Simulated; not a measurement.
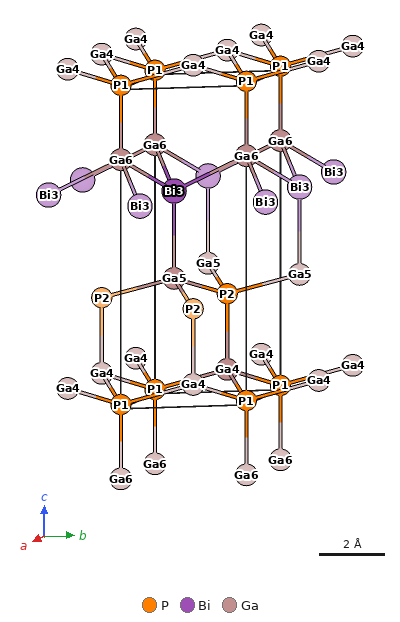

Fig. 1: The input geometry (ball-and-stick view of the cell of the calculation, seen slightly off an axis; neighbours outside the cell are drawn fainter; atoms are numbered from 1 in the order of the input). An atom can appear more than once, as a periodic image. Near neighbours in the periodic cell (some may lie outside the picture): P has 4 Ga at 2.34 to 2.45 Å; Bi has 4 Ga at 2.63 to 2.75 Å; Ga has 4 P at 2.38 to 2.45 Å; Ga has 1 Bi at 2.75 Å and 3 P at 2.44 Å; Ga has 3 Bi at 2.63 Å and 1 P at 2.34 Å.

## Single-point calculation, with input and output: Ga₃BiP₂ (part 1 of 2)

System: Ga₃BiP₂ (P3m1, 6 atoms in the cell).
Method: DFT, HSE06, plane waves, PAW, no spin polarisation (unnamed code).

The structure was built on a prototype by a generator; it need not be a known phase. The geometry comes from this level: r2SCAN. Figures and captions count atoms from 1; the log counts them from 0 in places.

**Input**
```yaml
crystal:
  lattice:
    - [4.0549582919, 0.0, 0.0]
    - [-2.0274791459, 3.5116968921, 0.0]
    - [0.0, 0.0, 10.0465338463]
  atoms:
    - { symbol: P, position: [0.0, 0.0, 0.0135622677] }
    - { symbol: P, position: [0.3333333333, 0.6666666667, 0.3208447856] }
    - { symbol: Bi, position: [0.6666666667, 0.3333333333, 0.6623991589] }
    - { symbol: Ga, position: [0.3333333333, 0.6666666667, 0.083848115] }
    - { symbol: Ga, position: [0.6666666667, 0.3333333333, 0.3887374626] }
    - { symbol: Ga, position: [0.0, 0.0, 0.7806082101] }
kpoints:
  mp_grid: { grid: [6, 6, 2] }
  band_path:
    path:
      - [0.0, 0.0, 0.0]
      - [0.5, 0.0, 0.0]
      - [0.3333333333, 0.3333333333, 0.0]
      - [0.0, 0.0, 0.5]
      - [0.5, 0.0, 0.5]
      - [0.3333333333, 0.3333333333, 0.5]
      - [0.0, 0.0833333333, -0.5]
    npoints: 1
hamiltonian:
  xc: hse06
scf:
  occupations: { method: fermi_dirac, width: 0.02 }
  n_extra_bands: 5
output:
  forces: true
  stress: true
  eigenvalues: true
```

**Output**
```
Warning: output.stress: scf.convergence.dr2_threshold = 1e-7 eV (the SCF's general default) is looser than the 6e-10 eV advised for a printed stress (1e-10 eV for each atom of the cell: 6). What an SCF threshold leaves in a stress goes as its square root, and in the free energy as the threshold itself, and one threshold admits the most on a small cell: of the crystals measured, under no hybrid functional and no lock of the moments, on runs that ended without the residual-converged pass, on stresses that held no estimate of that error, the worst erred by over 100 MPa in a component at 1e-7 eV an atom and by under 5 at 1e-10. Set scf.convergence.dr2_threshold to 6e-10 eV or tighter. The threshold is an SCF's pass mark: one that does not reach it within its budget of iterations ends unconverged, or closes short of it on a stop that the run arms, and scf.convergence.dr2_threshold's page says what that costs each kind of run
Warning: output.stress: scf.exx.energy_threshold = 1e-6 eV is looser than the 6e-8 eV advised for a stress under a hybrid functional (1e-8 eV for each atom of the cell: 6). Every SCF of the exchange loop can meet its threshold on dr2 while the loop round them stops early: no threshold on dr2 bounds what that leaves in the stress. Set scf.exx.energy_threshold to 6e-8 eV or tighter. The threshold is the loop's pass mark: a loop that does not reach it within its budget of cycles ends unconverged, and scf.exx.energy_threshold's page has the law
scf.n_extra_bands = 5 over 32 filled bands (N_el = 64.0): the run solves 37 bands
Engine: dft, x86_64-unknown-linux-gnu
Pseudopotentials: kind: paw
Pseudopotential: P, paw, valence charge 5, recommended cutoff 420 eV (normal), P.paw
Pseudopotential: Bi, paw, valence charge 15, recommended cutoff 420 eV (normal), Bi.paw
Pseudopotential: Ga, paw, valence charge 13, recommended cutoff 420 eV (normal), Ga.paw
Functional definition: HSE06
  parameter a = 0.25
  parameter omega = 0.11/bohr
  exchange = pbe_x - a*pbe_x_sr(omega) + a*exact_x_sr(omega)
  correlation = pbe_c
Crystal: 6 atoms, lattice volume = 143.060 Å³
Basis set: ecut = 420 eV, 2805 PW (Γ), exchange–correlation on 60×60×144 points (8 copies of the dense FFT grid, shifted against one another)
Bands: 37, of which v1, the nominal top of the filled ones, is band 32 counted from 1 (31 counted from 0)
Symmetry: 6 space group operations
Space group: P3m1 (ITA 156), of the structure as read, at distance tolerance 5.2e-5 Å
k-points: 14 of 72 (time reversal used)
Non-local potential: P, projectors of the file, l = 0: 2, l = 1: 2, l = 2: 2
Non-local potential: Bi, projectors of the file, l = 0: 2, l = 1: 2, l = 2: 2, l = 3: 2
Non-local potential: Ga, projectors of the file, l = 0: 2, l = 1: 2, l = 2: 3, l = 3: 1
PAW form: soft (Blöchl's): semilocal exchange-correlation on the pseudo side does not see the compensation charge
PAW frozen core: P, regenerated for the run's functional, and the local potential with it (the file was generated under x = pbe(κ = 0.804, μ = 0.2195149727645171), c = pbe(β = 0.06672455060314922))
PAW frozen core: Bi, regenerated for the run's functional, and the local potential with it (the file was generated under x = pbe(κ = 0.804, μ = 0.2195149727645171), c = pbe(β = 0.06672455060314922))
PAW frozen core: Ga, regenerated for the run's functional, and the local potential with it (the file was generated under x = pbe(κ = 0.804, μ = 0.2195149727645171), c = pbe(β = 0.06672455060314922))
PAW one-centre angular grid: P, 110 points (default); XC on 64 Gauss nodes
PAW one-centre angular grid: Bi, 590 points (default); XC on 64 Gauss nodes
PAW one-centre angular grid: Ga, 590 points (default); XC on 64 Gauss nodes
Initial density: superposition of atomic densities (neutral atoms: chi_scale 0, normalization atom), corrected by the library's trained network
Initial wavefunctions: pseudopotential atomic-orbital guess
Functional: x = pbe(κ = 0.804, μ = 0.2195149727645171), c = pbe(β = 0.06672455060314922), warm-up for x = pbe(κ = 0.804, μ = 0.2195149727645171) + 0.25 (exact − pbe) at short range (hse, ω = 0.20786987370883472 Å⁻¹), c = pbe(β = 0.06672455060314922); HSE06 as pw.x's `hse` composes it (authors' and Libxc's form: `xc: wpbeh`)
SCF iter   1: F=—  HF=-25257.947836 eV  |F-HF|=—  |Δ(HF+E_count)|=         —  Δρ=2.53e-3  dr2=7.73e-2  ethr=1.77e-3  ⟨swp⟩=9.2  Hψ=2229  notcnv=2
preconditioner: auto → none  [insulator: Δε(μ)=0.149 eV  Ē_g=15.040 eV  σ=0.020 eV  W_gap=0.67  n_scr=36 (ndim 8)  ℏωp=24.8 eV  f_vac=0.030  D(μ)=0.93/eV (n_scr^D=2)]
SCF iter   2: F=—  HF=-25257.972565 eV  |F-HF|=—  |Δ(HF+E_count)|=   2.47e-2  Δρ=3.97e-3  dr2=2.82e-1  ethr=1.21e-4  ⟨swp⟩=7.4  Hψ=1568  notcnv=0  defer=12
iter 3 solved again at ethr=8.73e-6 eV; its pass at ethr=1.21e-4 eV (dr2=5.58e-3 eV) is discarded
SCF iter   3: F=—  HF=-25257.936028 eV  |F-HF|=—  |Δ(HF+E_count)|=   3.65e-2  Δρ=6.84e-4  dr2=5.66e-3  ethr=8.73e-6  ⟨swp⟩=3.9  Hψ=2551  notcnv=0  defer=3
SCF iter   4: F=—  HF=-25257.935313 eV  |F-HF|=—  |Δ(HF+E_count)|=   7.15e-4  Δρ=3.93e-4  dr2=1.45e-3  ethr=8.73e-6  ⟨swp⟩=5.9  Hψ=1295  notcnv=0  defer=9
SCF iter   5: F=—  HF=-25257.935158 eV  |F-HF|=—  |Δ(HF+E_count)|=   1.54e-4  Δρ=2.22e-4  dr2=2.87e-4  ethr=2.27e-6  ⟨swp⟩=5.6  Hψ=1228  notcnv=0  defer=6
SCF iter   6: F=—  HF=-25257.935160 eV  |F-HF|=—  |Δ(HF+E_count)|=   1.51e-6  Δρ=9.52e-5  dr2=2.44e-5  ethr=4.49e-7  ⟨swp⟩=5.3  Hψ=1171  notcnv=0  defer=5
SCF iter   7: F=—  HF=-25257.935166 eV  |F-HF|=—  |Δ(HF+E_count)|=   6.49e-6  Δρ=3.75e-5  dr2=2.96e-6  ethr=3.82e-8  ⟨swp⟩=4.3  Hψ=1289  notcnv=0  defer=1
SCF iter   8: F=—  HF=-25257.935166 eV  |F-HF|=—  |Δ(HF+E_count)|=   1.10e-7  Δρ=1.53e-5  dr2=7.05e-7  ethr=4.63e-9  ⟨swp⟩=4.0  Hψ=1370  notcnv=0
SCF iter   9: F=—  HF=-25257.935167 eV  |F-HF|=—  |Δ(HF+E_count)|=   2.40e-7  Δρ=1.05e-5  dr2=2.98e-7  ethr=1.10e-9  ⟨swp⟩=4.1  Hψ=1434  notcnv=0
SCF iter  10: F=—  HF=-25257.935167 eV  |F-HF|=—  |Δ(HF+E_count)|=   8.87e-8  Δρ=2.98e-6  dr2=4.47e-8  ethr=4.66e-10  ⟨swp⟩=4.0  Hψ=1199  notcnv=0
SCF iter  11: F=—  HF=-25257.935167 eV  |F-HF|=—  |Δ(HF+E_count)|=   2.08e-9  Δρ=7.50e-7  dr2=7.69e-10  ethr=6.99e-11  ⟨swp⟩=4.0  Hψ=1249  notcnv=0
SCF iter  12: F=-25257.935167 eV  HF=-25257.935167 eV  |F-HF|=4.00e-11  |Δ(HF+E_count)|=  8.40e-10  Δρ=2.71e-7  dr2=1.52e-10  ethr=1.20e-12  ⟨swp⟩=4.3  Hψ=1680  notcnv=0
SCF 1 converged in 12 iterations: F = -25257.935167 eV  dr2 = 1.52e-10
  greatest PAW one-centre occupation: 0.994 electrons in one spin orbital (limit 2), on the Ga atom at site 4 (counted from 0), in its partial waves of l = 2
Initial density: handed on by an earlier stage of this run
Initial wavefunctions: those handed on with the density
Functional: x = pbe(κ = 0.804, μ = 0.2195149727645171) + 0.25 (exact − pbe) at short range (hse, ω = 0.20786987370883472 Å⁻¹), c = pbe(β = 0.06672455060314922); HSE06 as pw.x's `hse` composes it (authors' and Libxc's form: `xc: wpbeh`)
Exchange kernel: α = 0.2500, screened, ω = 0.2079 Å⁻¹, Wigner–Seitz truncation, v(0) = 1046.3010 eV·Å³, q-mesh 6×6×2, nearest image of the exchange supercell L = 20.09 Å, pair-density grid 18×18×45, without the augmentation charges, whose exchange is taken in its separable form by FFT convolution over the k-point mesh (sized by the pseudopotential files, 24×24×72 at the most), smooth part of the exact exchange by density-matrix convolution in up to 5.08 GiB of GPU memory as planned if the GPU has room (build and FFT work areas not counted)
Frozen-core exchange: fock
iter 1 solved again at ethr=7.25e-5 eV; its pass at ethr=1.00e-1 eV (dr2=4.64e-2 eV) is discarded
SCF iter   1: F=—  HF=-25264.309785 eV  |F-HF|=—  |Δ(HF+E_count)|=         —  Δρ=1.23e-2  dr2=9.81e-2  ethr=7.25e-5  ⟨swp⟩=5.0  Hψ=3013  notcnv=0
eigensolver tolerance schedule calibrated: the retry pair's looser diagonalisation under-reported the residual by θ = 0.48 (0.15/decade); ethr = c·dr2/N_el runs at the constant in force after the calibration composes with the one it found (an armed cap, an earlier calibration), c = 4.3e-2
preconditioner: auto → Kerker (q_TF=auto, 2.386 Å⁻¹)  [metal: Δε(μ)=0.084 eV  Ē_g=17.570 eV  σ=0.020 eV  W_gap=0.49  n_scr=36 (ndim 8)  ℏωp=24.8 eV  f_vac=0.026  D(μ)=0.74/eV (n_scr^D=2)]
SCF iter   2: F=—  HF=-25264.269659 eV  |F-HF|=—  |Δ(HF+E_count)|=   4.01e-2  Δρ=4.05e-3  dr2=2.60e-2  ethr=5.97e-5  ⟨swp⟩=4.0  Hψ=1563  notcnv=0
SCF iter   3: F=—  HF=-25264.266332 eV  |F-HF|=—  |Δ(HF+E_count)|=   3.33e-3  Δρ=2.39e-3  dr2=1.19e-2  ethr=1.14e-5  ⟨swp⟩=3.5  Hψ=1079  notcnv=0
SCF iter   4: F=—  HF=-25264.293590 eV  |F-HF|=—  |Δ(HF+E_count)|=   2.73e-2  Δρ=1.67e-3  dr2=5.55e-3  ethr=5.68e-6  ⟨swp⟩=5.5  Hψ=1954  notcnv=0
SCF iter   5: F=—  HF=-25264.292259 eV  |F-HF|=—  |Δ(HF+E_count)|=   1.33e-3  Δρ=3.51e-4  dr2=2.31e-3  ethr=3.57e-6  ⟨swp⟩=3.2  Hψ=1220  notcnv=0
SCF iter   6: F=—  HF=-25264.291872 eV  |F-HF|=—  |Δ(HF+E_count)|=   3.87e-4  Δρ=1.91e-4  dr2=7.92e-4  ethr=1.40e-6  ⟨swp⟩=4.5  Hψ=1204  notcnv=0
SCF iter   7: F=—  HF=-25264.291760 eV  |F-HF|=—  |Δ(HF+E_count)|=   1.12e-4  Δρ=1.35e-4  dr2=1.54e-4  ethr=3.83e-7  ⟨swp⟩=4.5  Hψ=1234  notcnv=0
SCF iter   8: F=—  HF=-25264.292369 eV  |F-HF|=—  |Δ(HF+E_count)|=   6.09e-4  Δρ=1.97e-4  dr2=5.98e-5  ethr=4.81e-8  ⟨swp⟩=5.0  Hψ=2016  notcnv=0
SCF iter   9: F=-25264.292345 eV  HF=-25264.292349 eV  |F-HF|=3.72e-6  |Δ(HF+E_count)|=   1.97e-5  Δρ=5.71e-5  dr2=8.81e-6  ethr=3.71e-8  ⟨swp⟩=4.0  Hψ=1508  notcnv=0
SCF 2 stopped early in 9 iterations: F = -25264.292345 eV  dr2 = 8.81e-6
  Residual-converged pass: ⟨swp⟩=4.7  Hψ=1608  notcnv=0  max |occ|·‖R‖ = 5.9e-6 eV (tolerance 6.7e-6 eV)  dr2=8.76e-6  dr2_onsite=2.59e-6  max |Δocc| = 1.0e-9
  greatest PAW one-centre occupation: 0.995 electrons in one spin orbital (limit 2), on the Ga atom at site 4 (counted from 0), in its partial waves of l = 2
hybrid outer 1: dexx = +3.233e-2 eV, tail = 1.11e-4 eV
Exchange kernel: α = 0.2500, screened, ω = 0.2079 Å⁻¹, Wigner–Seitz truncation, v(0) = 1046.3010 eV·Å³, q-mesh 6×6×2, nearest image of the exchange supercell L = 20.09 Å, pair-density grid 18×18×45, without the augmentation charges, whose exchange is taken in its separable form by FFT convolution over the k-point mesh (sized by the pseudopotential files, 24×24×72 at the most), smooth part of the exact exchange by density-matrix convolution in up to 5.08 GiB of GPU memory as planned if the GPU has room (build and FFT work areas not counted)
Frozen-core exchange: fock
SCF iter   1: F=—  HF=-25264.291807 eV  |F-HF|=—  |Δ(HF+E_count)|=         —  Δρ=5.42e-5  dr2=9.10e-6  ethr=8.69e-7  ⟨swp⟩=5.4  Hψ=1234  notcnv=0
preconditioner: auto → none  [insulator: Δε(μ)=0.147 eV  Ē_g=17.391 eV  σ=0.020 eV  W_gap=0.51  n_scr=36 (ndim 8)  ℏωp=24.8 eV  f_vac=0.027  D(μ)=0.73/eV (n_scr^D=2)]
SCF iter   2: F=—  HF=-25264.291809 eV  |F-HF|=—  |Δ(HF+E_count)|=   2.84e-6  Δρ=2.61e-5  dr2=1.33e-6  ethr=1.17e-8  ⟨swp⟩=4.0  Hψ=1635  notcnv=0
SCF iter   3: F=—  HF=-25264.291813 eV  |F-HF|=—  |Δ(HF+E_count)|=   3.30e-6  Δρ=1.75e-5  dr2=1.82e-6  ethr=1.32e-9  ⟨swp⟩=5.1  Hψ=1706  notcnv=0
SCF iter   4: F=—  HF=-25264.291813 eV  |F-HF|=—  |Δ(HF+E_count)|=   2.86e-7  Δρ=1.46e-5  dr2=3.39e-6  ethr=1.32e-9  ⟨swp⟩=4.8  Hψ=1399  notcnv=0
SCF iter   5: F=—  HF=-25264.291812 eV  |F-HF|=—  |Δ(HF+E_count)|=   5.72e-7  Δρ=6.44e-6  dr2=5.23e-7  ethr=1.32e-9  ⟨swp⟩=4.0  Hψ=1081  notcnv=0
SCF iter   6: F=—  HF=-25264.291812 eV  |F-HF|=—  |Δ(HF+E_count)|=   9.81e-8  Δρ=2.09e-6  dr2=3.68e-8  ethr=7.26e-10  ⟨swp⟩=3.4  Hψ=1076  notcnv=0
SCF iter   7: F=—  HF=-25264.291812 eV  |F-HF|=—  |Δ(HF+E_count)|=   1.11e-7  Δρ=1.85e-6  dr2=7.39e-9  ethr=3.77e-11  ⟨swp⟩=5.9  Hψ=1817  notcnv=0  defer=2
SCF iter   8: F=—  HF=-25264.291812 eV  |F-HF|=—  |Δ(HF+E_count)|=   3.55e-9  Δρ=4.23e-7  dr2=1.19e-9  ethr=1.02e-11  ⟨swp⟩=3.9  Hψ=1407  notcnv=0
SCF iter   9: F=—  HF=-25264.291813 eV  |F-HF|=—  |Δ(HF+E_count)|=   6.27e-9  Δρ=6.74e-7  dr2=1.13e-9  ethr=1.00e-12  ⟨swp⟩=5.1  Hψ=1668  notcnv=0
SCF iter  10: F=-25264.291813 eV  HF=-25264.291813 eV  |F-HF|=5.82e-11  |Δ(HF+E_count)|=  3.24e-10  Δρ=1.15e-7  dr2=9.87e-11  ethr=1.00e-12  ⟨swp⟩=3.6  Hψ=1226  notcnv=0
SCF 3 converged in 10 iterations: F = -25264.291813 eV  dr2 = 9.87e-11
  Residual-converged pass: ⟨swp⟩=3.8  Hψ=1358  notcnv=0  max |occ|·‖R‖ = 2.6e-7 eV (tolerance 2.7e-7 eV)  dr2=1.03e-10  dr2_onsite=1.61e-11  max |Δocc| = 4.0e-13
```

Run time: the HSE06 single point behind this (6 atoms in its input) took 47 s (wall time) on one NVIDIA H100 GPU, with 2 threads of AMD EPYC 7R13 (Zen 3). The host was shared, so the time is rough. The unnamed code was a development build.
